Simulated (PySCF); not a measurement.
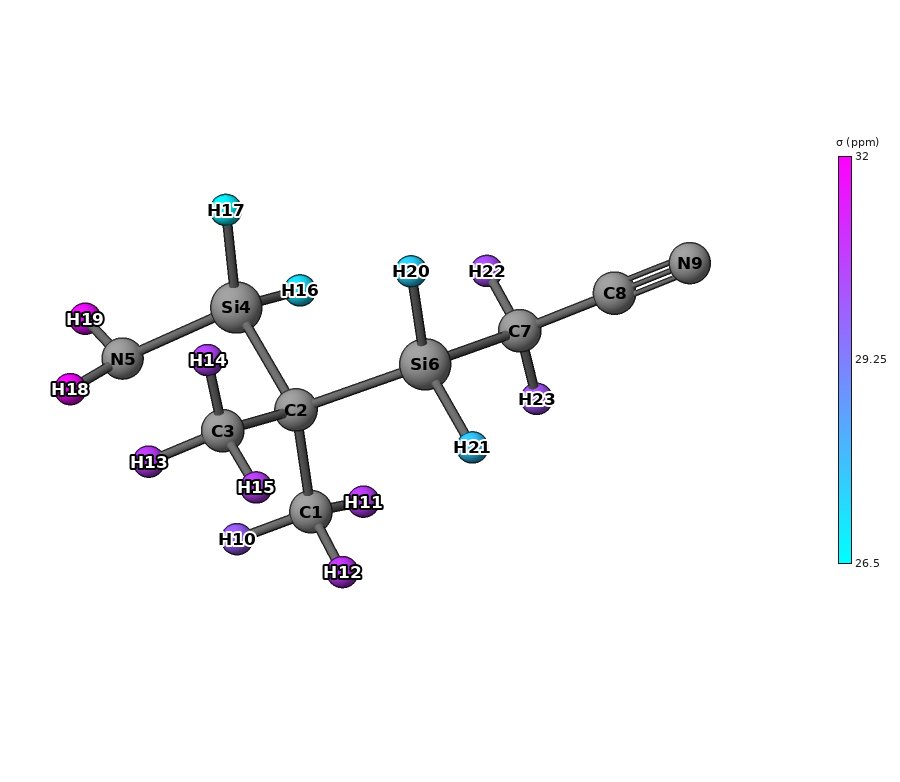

Atoms are coloured by their isotropic NMR shieldings (H only, the others grey). The geometry was computed by an optimisation with GFN2-xTB. No frequency run is at hand to confirm it as a minimum. Level of theory: GIAO PBE0/pcSseg-1 NMR shielding, non-relativistic, gas phase (PySCF 2.14.0).

Question: Which H atom is the most shielded (lowest chemical shift)?

Answer: H18 (31.77 ppm).

Question: Which H atom is the least shielded (highest chemical shift)?

Answer: H17 (26.77 ppm).

Question: How wide is the range of H shifts?

Answer: 5.00 ppm.

List the isotropic NMR shieldings of the H atoms.

```
atom  σ (ppm)
 H10    29.92
 H11    30.61
 H12    30.74
 H13    30.61
 H14    30.47
 H15    30.59
 H16    27.19
 H17    26.77
 H18    31.77
 H19    31.62
 H20    27.43
 H21    27.64
 H22    30.26
 H23    30.12
```

The geometry is semi-empirical. Around Si such bond lengths and angles can be off by a tenth of an ångström or more and by several degrees, and values that hang on the shape move with them.

The PBE0/pcSseg-1 NMR shielding run behind this (23 atoms in its input) took 2 min of wall time on one thread of Arm Neoverse N1, with a peak memory of 1.1 GiB. The host was shared, so the time is rough.
